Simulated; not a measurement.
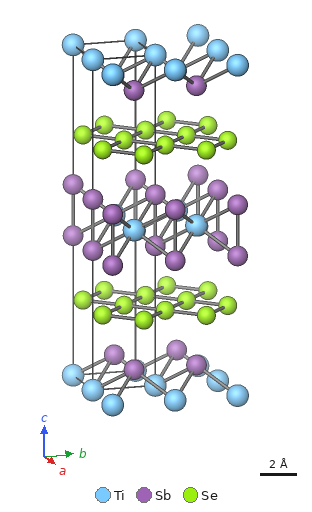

A crystal of TiSb2Se2 (a generated structure, set up in I4/mmm) (coarse preliminary run), before the relaxation. Style: ball-and-stick. Shown: the conventional cell (2 times the calculation's cell), repeated 2 × 2 × 1 with one cell outlined, slightly off an axis. Lengths and directions refer to the drawn axes.

All numbers below come from DFT PBE, scalar-relativistic, plane waves, PAW.

The input:
```yaml
crystal:
  lattice:
    - [-1.838285067, 1.838285067, 9.5450878001]
    - [1.838285067, -1.838285067, 9.5450878001]
    - [1.838285067, 1.838285067, -9.5450878001]
  atoms:
    - { symbol: Ti, position: [0.0, 0.0, 0.0] }
    - { symbol: Sb, position: [0.4226608309, 0.4226608309, 0.0] }
    - { symbol: Sb, position: [0.5773391691, 0.5773391691, 0.0] }
    - { symbol: Se, position: [0.75, 0.25, 0.5] }
    - { symbol: Se, position: [0.25, 0.75, 0.5] }
basis:
  ecutwfc: 420
kpoints:
  mp_grid: { grid: [6, 6, 6] }
hamiltonian:
  xc: pbe
scf:
  occupations: { method: gaussian, width: 0.1 }
  lower_state_search: "off"
output:
  forces: true
  stress: true
  eigenvalues: true
relax:
  adjacent_minimum: "off"
  f_tol: 0.04
  max_steps: 70
  cell: { stress_tol: 0.4 }
```

Run as
```bash
dft run input.yaml --threads 1 --pin off --max-ram 2560MiB --backend cpu --events-out ev --progress --plain --runs-dir out
```

**Predict the outcome.**

The largest moves relative to the cell, 0.040 Å, are those of Sb2 and Sb3. Sb2 goes along +c. Ti and Se stay in place. Cell: a = b 3.677 → 3.706 Å (+0.8 %), c 19.090 → 19.295 Å (+1.1 %). Volume +2.7 %. Near-neighbour distances that change, for instance: Sb2–Sb3 2.953 → 2.904 Å, Se4–Se5 2.600 → 2.620 Å, Ti1–Sb2 2.990 → 2.996 Å. The space group stays I4/mmm (No. 139). After 1 accepted move (3 points after the start) the energy has fallen by 4.3 meV per atom. Largest force component: 0.29 eV/Å at the start, 0.036 eV/Å at the end. The pressure goes from 0.89 to 0.03 GPa. The line search rejected the trial step at point 1 of the run. At 1 point the geometry stayed and the basis and grid were re-selected for the new cell (energy shift of 0.1 meV per atom at most each time).

Final geometry:

```
Ti Sb Se
1.0
    -1.85292    1.85292    9.64740
     1.85292   -1.85292    9.64740
     1.85292    1.85292   -9.64740
Ti Sb Se
1 2 2
Direct
  0.00000 0.00000 0.00000
  0.42474 0.42474 0.00000
  0.57526 0.57526 0.00000
  0.75000 0.25000 0.50000
  0.25000 0.75000 0.50000
```

After the run, drawn alike:

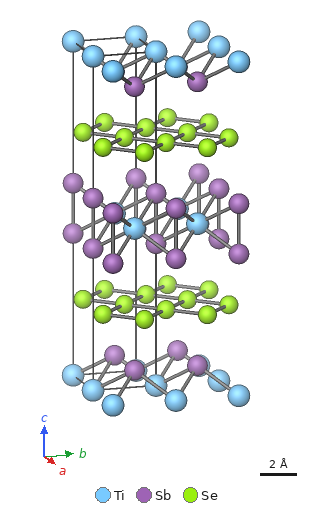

Run time: the PBE cell relaxation behind this (5 atoms in its input) took 91 s on one thread of Intel Xeon at 2.5 GHz (Skylake/Cascade Lake), with a peak memory of 0.51 GiB. The host was shared, so the time is rough. The program was a development build.
